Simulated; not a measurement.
# Where the states of a random alloy of the wurtzite AlN-InN line, x = 0.3889 lie

Random alloy of the wurtzite AlN-InN line, x = 0.3889, where x is the fraction of In on Al sites. The cell has 72 atoms, relaxed with the functional used here. Calculated with the PBE functional (a plane-wave cutoff of 420 eV and 2 × 2 × 2 k-points). The curves show what each element contributes.

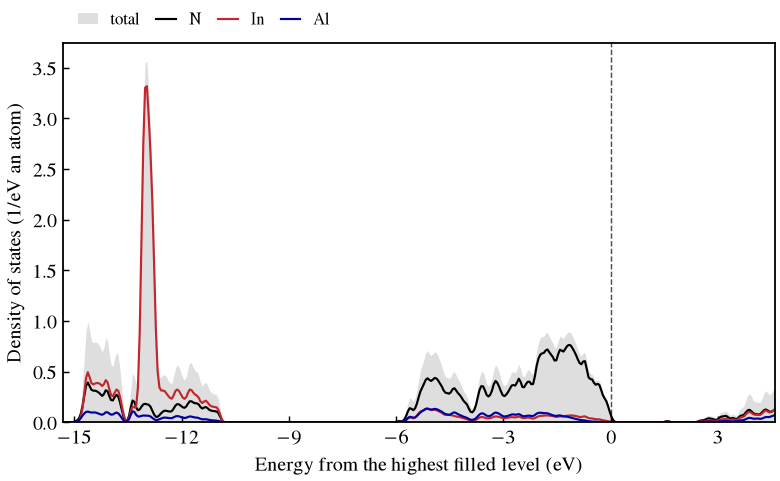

Filled and empty levels are 1.6 eV apart. The uppermost 1.5 eV of filled states are mostly N p (about 85 %). PBE as a rule gives too small a gap. Spin–orbit coupling is left out. The finest spikes come from the small number of k-points. This cell is one sample of the disorder; single levels at the edges of the gap, and with them its width, differ from sample to sample.

Run time: 45 s on 4 threads of AMD EPYC 9R14 (Zen 4), shared host (SCF and DOS, PBE, Al11In7N18, 72 atoms, k-mesh 2×2×2, cutoff 420 eV).
